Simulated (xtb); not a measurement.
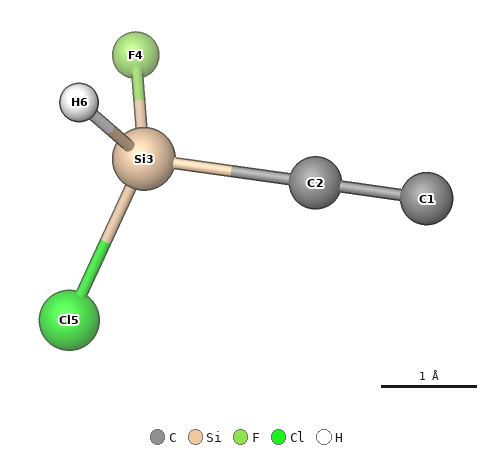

Figure 1. The input geometry (ball-and-stick view, seen at a tilt; atoms are numbered from 1 in the order of the input).

# C$_{2}$HClFSi: molecular dynamics

The run: molecular dynamics of C$_{2}$HClFSi, multiplicity 2, SMILES [C]#C[SiH](F)Cl. Method and program: GFN2-xTB (xtb 6.7.1).

The geometry was optimised with GFN2-xTB.

The input (coord)
```
$coord
     -4.316776975528      1.414289928931      1.396961140368  c
     -2.214721223539      0.797899061601      0.819139583242  c
      1.001951688538     -0.243680183770     -0.148645856963  si
      1.057320663989     -3.267563236613      0.094259539096  f
      1.579111841521      0.634324368253     -3.768454043206  cl
      2.893132902280      0.664748958860      1.606739637463  h
$end
```

File .CHRG
```
0
```

File .UHF
```
1
```

File xcontrol
```
$md
   temp=200
   time=0.2
   step=2
   dump=20
   hmass=1
   shake=0
   nvt=false
$end
```

Launched with:
```bash
xtb -I xcontrol --gfn 2 --md -- coord | tee run.log
```

What the program printed
```
* xtb version 6.7.1
   ID    Z sym.   atoms
    1    6 c      1, 2
    2   14 si     3
    3    9 f      4
    4   17 cl     5
    5    1 h      6

           -------------------------------------------------
          |                Calculation Setup                |
           -------------------------------------------------

          program call               : xtb -I xcontrol --gfn 2 --md -- coord
          coordinate file            : coord
          omp threads                :                     1

           -------------------------------------------------
          |                 G F N 2 - x T B                 |
           -------------------------------------------------

      * Hamiltonian:
        H0-scaling (s, p, d)           1.850000    2.230000    2.230000
        zeta-weighting                 0.500000
      * Dispersion:
        s8                             2.700000
        a1                             0.520000
        a2                             5.000000
        s9                             5.000000
      * Repulsion:
        kExp                           1.500000    1.000000
        rExp                           1.000000
      * Coulomb:
        alpha                          2.000000
        third order                    shell-resolved
        anisotropic                    true
        a3                             3.000000
        a5                             4.000000
        cn-shift                       1.200000
        cn-exp                         4.000000
        max-rad                        5.000000

          ...................................................
          :                      SETUP                      :
          :.................................................:
          :  # basis functions                  33          :
          :  # atomic orbitals                  31          :
          :  # shells                           13          :
          :  # electrons                        27          :
          :  max. iterations                   250          :
          :  Hamiltonian                  GFN2-xTB          :
          :  restarted?                      false          :
          :  GBSA solvation                  false          :
          :  PC potential                    false          :
          :  electronic temp.          300.0000000     K    :
          :  accuracy                    1.0000000          :
          :  -> integral cutoff          0.2500000E+02      :
          :  -> integral neglect         0.1000000E-07      :
          :  -> SCF convergence          0.1000000E-05 Eh   :
          :  -> wf. convergence          0.1000000E-03 e    :
          :  Broyden damping             0.4000000          :
          :  net charge                          0          :
          :  unpaired electrons                  1          :
          ...................................................

 iter      E             dE          RMSdq      gap      omega  full diag
   1    -15.8048278 -0.158048E+02  0.923E+00    4.57       0.0  T
   2    -15.8687158 -0.638880E-01  0.511E+00    3.92       1.0  T
   3    -15.8664261  0.228974E-02  0.263E+00    4.42       1.0  T
   4    -15.8632784  0.314766E-02  0.174E+00    3.96       1.0  T
   5    -15.8787639 -0.154855E-01  0.735E-01    4.18       1.0  T
   6    -15.8782601  0.503834E-03  0.613E-01    4.27       1.0  T
   7    -15.8796525 -0.139247E-02  0.171E-01    4.22       1.0  T
   8    -15.8796786 -0.261008E-04  0.103E-01    4.23       1.0  T
   9    -15.8797066 -0.279335E-04  0.415E-02    4.22       1.0  T
  10    -15.8797094 -0.287124E-05  0.341E-02    4.22       1.2  T
  11    -15.8797123 -0.283600E-05  0.678E-03    4.22       6.0  T
  12    -15.8797124 -0.882181E-07  0.453E-03    4.22       9.0  T
  13    -15.8797124 -0.471266E-07  0.249E-03    4.22      16.4  T
  14    -15.8797124 -0.139384E-07  0.124E-03    4.22      32.9  T
  15    -15.8797124 -0.401472E-08  0.279E-04    4.22     146.3  T
  16    -15.8797124 -0.185278E-09  0.175E-04    4.22     233.7  T

   *** convergence criteria satisfied after 16 iterations ***

         #    Occupation            Energy/Eh            Energy/eV
      -------------------------------------------------------------
         1        2.0000           -1.0771563             -29.3109
       ...           ...                  ...                  ...
         8        2.0000           -0.4916399             -13.3782
         9        2.0000           -0.4823051             -13.1242
        10        2.0000           -0.4606620             -12.5353
        11        2.0000           -0.4575074             -12.4494
        12        2.0000           -0.4441333             -12.0855
        13        2.0000           -0.4425711             -12.0430
        14        1.0000           -0.3940325             -10.7222 (HOMO)
        15                         -0.2389314              -6.5017 (LUMO)
        16                         -0.2340313              -6.3683
        17                         -0.1814685              -4.9380
        18                         -0.1561514              -4.2491
        19                         -0.1096407              -2.9835
       ...                                ...                  ...
        31                          1.1517369              31.3404
      -------------------------------------------------------------
                  HL-Gap            0.1551012 Eh            4.2205 eV
             Fermi-level           -0.3673501 Eh           -9.9961 eV

 SCC (total)                   0 d,  0 h,  0 min,  0.012 sec
 SCC setup                      ...        0 min,  0.000 sec (  1.187%)
 Dispersion                     ...        0 min,  0.000 sec (  0.465%)
 classical contributions        ...        0 min,  0.000 sec (  0.197%)
 integral evaluation            ...        0 min,  0.002 sec ( 15.374%)
 iterations                     ...        0 min,  0.007 sec ( 58.933%)
 molecular gradient             ...        0 min,  0.003 sec ( 21.910%)
 printout                       ...        0 min,  0.000 sec (  1.753%)

         :::::::::::::::::::::::::::::::::::::::::::::::::::::
         ::                     SUMMARY                     ::
         :::::::::::::::::::::::::::::::::::::::::::::::::::::
         :: total energy             -15.721114087767 Eh    ::
         :: gradient norm              0.000083590396 Eh/a0 ::
         :: HOMO-LUMO gap              4.220517535042 eV    ::
         ::.................................................::
         :: SCC energy               -15.879710446208 Eh    ::
         :: -> isotropic ES            0.031456837435 Eh    ::
         :: -> anisotropic ES         -0.000149857820 Eh    ::
         :: -> anisotropic XC          0.002442384912 Eh    ::
         :: -> dispersion             -0.004280806283 Eh    ::
         :: repulsion energy           0.158596358440 Eh    ::
         :: add. restraining           0.000000000000 Eh    ::
         :: total charge               0.000000000002 e     ::
         :::::::::::::::::::::::::::::::::::::::::::::::::::::

           -------------------------------------------------
          |                Property Printout                |
           -------------------------------------------------

    * Orbital Energies and Occupations

         #    Occupation            Energy/Eh            Energy/eV
      -------------------------------------------------------------
         1        2.0000           -1.0771563             -29.3109
         2        2.0000           -0.8700553             -23.6754
         3        2.0000           -0.6937258             -18.8772
         4        2.0000           -0.6252438             -17.0137
         5        2.0000           -0.5383171             -14.6484
         6        2.0000           -0.5377547             -14.6330
         7        2.0000           -0.5357448             -14.5784
         8        2.0000           -0.4916399             -13.3782
         9        2.0000           -0.4823051             -13.1242
        10        2.0000           -0.4606620             -12.5353
        11        2.0000           -0.4575074             -12.4494
        12        2.0000           -0.4441333             -12.0855
        13        2.0000           -0.4425711             -12.0430
        14        1.0000           -0.3940325             -10.7222 (HOMO)
        15                         -0.2389314              -6.5017 (LUMO)
        16                         -0.2340313              -6.3683
        17                         -0.1814685              -4.9380
        18                         -0.1561514              -4.2491
        19                         -0.1096407              -2.9835
        20                         -0.0271345              -0.7384
        21                         -0.0200124              -0.5446
        22                         -0.0050861              -0.1384
        23                         -0.0028956              -0.0788
        24                          0.0023161               0.0630
        25                          0.0333246               0.9068
       ...                                ...                  ...
        31                          1.1517369              31.3404
      -------------------------------------------------------------
                  HL-Gap            0.1551012 Eh            4.2205 eV
             Fermi-level           -0.3673501 Eh           -9.9961 eV

     #   Z          covCN         q      C6AA      α(0)
     1   6 c        0.982    -0.070    38.101    10.368
     2   6 c        1.861    -0.097    33.812     9.393
     3  14 si       3.313     0.590   115.250    21.693
     4   9 f        0.705    -0.242    11.691     4.037
     5  17 cl       0.805    -0.169   104.341    15.626
     6   1 h        0.922    -0.012     3.274     2.830

 Mol. C6AA /au·bohr⁶  :       1426.322417
 Mol. C8AA /au·bohr⁸  :      57220.278561
 Mol. α(0) /au        :         63.947064

Wiberg/Mayer (AO) data.
largest (>0.10) Wiberg bond orders for each atom

 ---------------------------------------------------------------------------
     #   Z sym  total        # sym  WBO       # sym  WBO       # sym  WBO
 ---------------------------------------------------------------------------
     1   6 c    3.257 --     2 c    3.008     3 si   0.153
     2   6 c    3.925 --     1 c    3.008     3 si   0.830
     3  14 si   4.090 --     5 cl   1.148     4 f    1.107     6 h    0.851
                             2 c    0.830     1 c    0.153
     4   9 f    1.231 --     3 si   1.107
     5  17 cl   1.315 --     3 si   1.148
     6   1 h    0.999 --     3 si   0.851
 ---------------------------------------------------------------------------

Topologies differ in total number of bonds
Writing topology from bond orders to xtbtopo.mol

molecular dipole:
                 x           y           z       tot (Debye)
 q only:        0.548       0.357       0.331
   full:        0.667       0.379       0.058       1.956
molecular quadrupole (traceless):
                xx          xy          yy          xz          yz          zz
 q only:        0.750       1.645      -0.527       2.152       0.430      -0.223
  q+dip:        2.967       0.895      -2.970       1.492       1.097       0.003
   full:        1.136       1.585      -1.967       1.733       0.635       0.830

           -------------------------------------------------
          | TOTAL ENERGY              -15.721114087767 Eh   |
          | GRADIENT NORM               0.000083590396 Eh/α |
          | HOMO-LUMO GAP               4.220517535042 eV   |
           -------------------------------------------------
           -------------------------------------------------
          |               Molecular Dynamics                |
           -------------------------------------------------
 trajectories on xtb.trj or xtb.trj.<n>

 MD time /ps        :    0.20
 dt /fs             :    2.00
 SCC accuracy       :    2.00
 temperature /K     :  200.00
 max steps          :   100
 block length (av.) :  2500
 dumpstep(trj) /fs  :   20.00    10
 dumpstep(coords)/fs: 1000.00   500
 H atoms mass (amu) :     1
 # deg. of freedom  :    18
 SHAKE off
         time (ps)    <Epot>      Ekin   <T>   T     Etot       error
      0    0.00      0.00000   0.0171    0.    0.   -15.70401    0.0000
 average properties
 Epot               :  -15.559350640327995
 Epot (accurate SCC):  -15.714920074544544
 Ekin               :   6.0047206106952807E-003
 Etot               :  -15.553345919717300
 T                  :   210.68250966803333
 normal exit of md()

------------------------------------------------------------------------
------------------------------------------------------------------------
 total:
 *  cpu-time:     0 d,  0 h,  0 min,  1.140 sec
 * ratio c/w:     0.964 speedup
 SCF:
 *  cpu-time:     0 d,  0 h,  0 min,  0.012 sec
 * ratio c/w:     0.993 speedup
 MD:
 *  cpu-time:     0 d,  0 h,  0 min,  1.112 sec
 * ratio c/w:     0.963 speedup
```

Standard error
```
normal termination of xtb
```

Trajectory as extended XYZ (Å, eV, eV/Å), 10 frames, from step=0 to step=9
```
6
Properties=species:S:1:pos:R:3 step=0 time_fs=0.0 energy=-427.79331
C    -2.2843    0.7484    0.7392
C    -1.1720    0.4222    0.4335
Si    0.5302   -0.1290   -0.0787
F     0.5595   -1.7291    0.0499
Cl    0.8356    0.3357   -1.9942
H     1.5310    0.3518    0.8502
6
Properties=species:S:1:pos:R:3 step=1 time_fs=20.0 energy=-427.65156
C    -2.2667    0.7775    0.7494
C    -1.1827    0.3192    0.4821
Si    0.5239   -0.1226   -0.0916
F     0.5152   -1.7300    0.1175
Cl    0.8598    0.3656   -2.0109
H     1.8012    0.1943    0.5618
6
Properties=species:S:1:pos:R:3 step=2 time_fs=40.0 energy=-427.52732
C    -2.2550    0.7709    0.7606
C    -1.1865    0.3099    0.4996
Si    0.5715   -0.1512   -0.1214
F     0.4726   -1.7307    0.1576
Cl    0.8590    0.3840   -2.0303
H     1.2060    0.5492    0.9855
6
Properties=species:S:1:pos:R:3 step=3 time_fs=60.0 energy=-427.63473
C    -2.2302    0.7267    0.7756
C    -1.1467    0.3666    0.4105
Si    0.5048   -0.1288   -0.0956
F     0.5013   -1.7354    0.1499
Cl    0.8599    0.3755   -2.0106
H     1.7286    0.1607    0.5978
6
Properties=species:S:1:pos:R:3 step=4 time_fs=80.0 energy=-427.67204
C    -2.3065    0.7138    0.8164
C    -1.2081    0.4963    0.3688
Si    0.5713   -0.1541   -0.0954
F     0.5237   -1.7433    0.1001
Cl    0.8437    0.3550   -1.9891
H     1.6628    0.3449    0.7836
6
Properties=species:S:1:pos:R:3 step=5 time_fs=100.0 energy=-427.63393
C    -2.2362    0.6911    0.7772
C    -1.1349    0.5187    0.3634
Si    0.5288   -0.1154   -0.0465
F     0.5454   -1.7517    0.0410
Cl    0.8290    0.3289   -1.9898
H     1.2398    0.3493    1.0935
6
Properties=species:S:1:pos:R:3 step=6 time_fs=120.0 energy=-427.64129
C    -2.3004    0.7227    0.7581
C    -1.1645    0.5209    0.3934
Si    0.5320   -0.1217   -0.0319
F     0.5725   -1.7002   -0.0209
Cl    0.8282    0.2994   -1.9607
H     1.7915    0.1883    0.6969
6
Properties=species:S:1:pos:R:3 step=7 time_fs=140.0 energy=-427.62467
C    -2.3382    0.7723    0.7288
C    -1.1986    0.4860    0.4821
Si    0.5808   -0.0915   -0.0495
F     0.5683   -1.7559   -0.0382
Cl    0.8257    0.2918   -1.9633
H     1.4518    0.4888    0.9033
6
Properties=species:S:1:pos:R:3 step=8 time_fs=160.0 energy=-427.57396
C    -2.2326    0.7950    0.6719
C    -1.1306    0.3762    0.5241
Si    0.4929   -0.1179   -0.0297
F     0.5758   -1.6754   -0.0014
Cl    0.8328    0.3068   -1.9985
H     1.4423    0.2166    1.0712
6
Properties=species:S:1:pos:R:3 step=9 time_fs=180.0 energy=-427.57091
C    -2.3113    0.8681    0.6692
C    -1.2208    0.3440    0.5732
Si    0.5522   -0.1115   -0.0884
F     0.5797   -1.7676    0.0498
Cl    0.8338    0.3314   -1.9815
H     1.6968    0.4236    0.5874
```

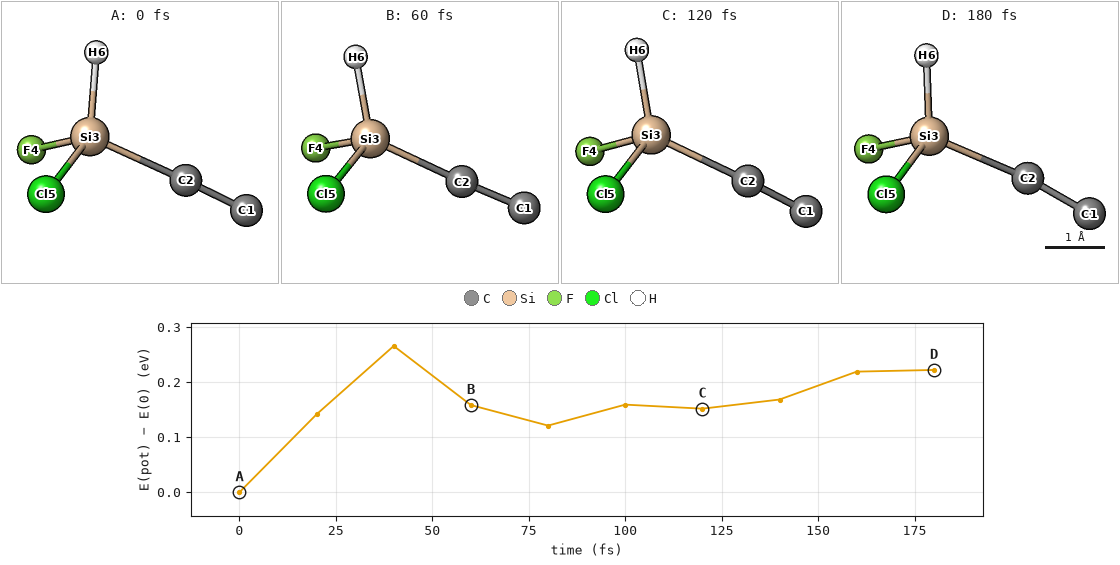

Figure 2. Frames of the molecular dynamics (ball-and-stick, seen at a tilt) above the curves, on which the letters mark them. The trajectory kept here has 10 frames over 180 fs. The potential energy ends 0.222 eV above its first value. After an unweighted best fit of the last frame on the first, the root-mean-square displacement is 0.14 Å.

Summary

- outcome: finished
- trajectory: 10 frames kept, 180 fs
- electrons treated: 27
- potential energy (first step): −15.721114 hartree
- dispersion energy (first step): −0.004281 hartree
- basis functions (first step): 33
- hardware: 1 thread of Intel Xeon @ 2.50GHz (Skylake/Cascade Lake), 189 GiB of memory available, shared host
- wall time: 1.3 s
- peak memory: 0.071 GiB

Remarks

Settings chosen away from the usual ones: method = gfn2-xtb; task = md; geo = {"prev": "A"}; x = {"md_temperature": 200, "md_time": 0.2, "time_step": 2, "md_dump": 20, "hydrogen_mass": 1, "shake": 0, "nvt": "false"}. These settings are looser than, or depart from, a standard set-up, so the numbers are not reference values for this system. The record of the run, not the program, notes: no spin polarisation: high-spin states lie too high. So short a trajectory is not equilibrated.
